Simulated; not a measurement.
# TlMo3: one candidate structure

Where does TlMo3 go from the start given, A15 type (Pm-3n, No. 223)?

Program: an electronic-structure code. Level of theory: DFT PBE, scalar-relativistic, plane waves, PAW. These are calculated values, not measurements.

## Step 1: Starting point

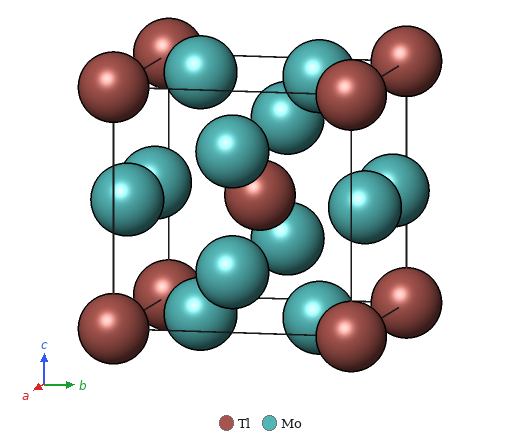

The starting structure, seen slightly off an axis (thallium brown, molybdenum teal). Atoms on the faces are drawn again on the opposite ones.

Coordinates:

```cif
data_structure
_symmetry_space_group_name_H-M 'P 1'
_symmetry_Int_Tables_number 1
_cell_length_a 5.3353
_cell_length_b 5.3353
_cell_length_c 5.3353
_cell_angle_alpha 90.000
_cell_angle_beta 90.000
_cell_angle_gamma 90.000
_cell_volume 151.87
loop_
_atom_site_label
_atom_site_type_symbol
_atom_site_fract_x
_atom_site_fract_y
_atom_site_fract_z
_atom_site_occupancy
Tl1 Tl 0.00000 0.00000 0.00000 1
Tl2 Tl 0.50000 0.50000 0.50000 1
Mo1 Mo 0.00000 0.50000 0.25000 1
Mo2 Mo 0.00000 0.50000 0.75000 1
Mo3 Mo 0.25000 0.00000 0.50000 1
Mo4 Mo 0.75000 0.00000 0.50000 1
Mo5 Mo 0.50000 0.75000 0.00000 1
Mo6 Mo 0.50000 0.25000 0.00000 1
```

This is candidate A: A15 type (Pm-3n, No. 223).

## Step 2: Probe: one point at the start (candidate A)

input.yaml

```yaml
crystal:
  lattice:
    - [5.3352664732, 0.0, 0.0]
    - [0.0, 5.3352664732, 0.0]
    - [0.0, 0.0, 5.3352664732]
  atoms:
    - { symbol: Tl, position: [0.0, 0.0, 0.0] }
    - { symbol: Tl, position: [0.5, 0.5, 0.5] }
    - { symbol: Mo, position: [0.0, 0.5, 0.25] }
    - { symbol: Mo, position: [0.0, 0.5, 0.75] }
    - { symbol: Mo, position: [0.25, 0.0, 0.5] }
    - { symbol: Mo, position: [0.75, 0.0, 0.5] }
    - { symbol: Mo, position: [0.5, 0.75, 0.0] }
    - { symbol: Mo, position: [0.5, 0.25, 0.0] }
basis:
  ecutwfc: 420
kpoints:
  mp_grid: { grid: [4, 4, 4] }
hamiltonian:
  xc: pbe
scf:
  occupations: { method: gaussian, width: 0.1 }
  lower_state_search: "off"
output:
  forces: true
  stress: true
  eigenvalues: true
```

Run with:

```sh
$ dft run input.yaml --threads 1 --pin off --max-ram 2560MiB --backend cpu --events-out ev --progress --plain --runs-dir out
```

What it wrote, cut to the lines that bear on the results:

```text
[...]
SCF converged after 6 iterations
Free energy (F): -52619.851786 eV
[...]
E sigma→0 (E₀):  -52619.847027 eV
Entropy (-TS):   -0.009518 eV (-1.190 meV/atom)
Fermi energy:    16.735874 eV
[...]
--- Forces (eV/Å), atoms counted from 1 ---
  atom   1  Tl     0.00000000    -0.00000000    -0.00000000
  atom   2  Tl     0.00000000    -0.00000000    -0.00000000
  atom   3  Mo     0.00000000     0.00000000     0.00000000
  atom   4  Mo     0.00000000     0.00000000     0.00000000
  atom   5  Mo    -0.00000000     0.00000000     0.00000000
  atom   6  Mo     0.00000000    -0.00000000     0.00000000
  atom   7  Mo    -0.00000000    -0.00000000     0.00000000
  atom   8  Mo     0.00000000    -0.00000000     0.00000000
[...]
--- Stress (GPa, compression-positive) ---
      -16.535530       0.000000       0.000000
        0.000000     -16.535530       0.000000
        0.000000       0.000000     -16.535530
  P = ⅓ Tr σ = -16.5355 GPa (-165.355 kbar)
--- Band table (eV; the first three rows and the last of 10) ---
[...]
```

Run time: 2.7 s. Hardware: 1 thread of Intel Xeon 6975P-C (Granite Rapids), shared host; peak memory 0.46 GiB.

The probe gives pressure -16.5 GPa, largest force 0.00 eV/Å, gap on this mesh none (metal). With stress or forces this large, a rough relaxation on a coarse mesh goes ahead of the careful one.

(Continued in part 2 of 3.)
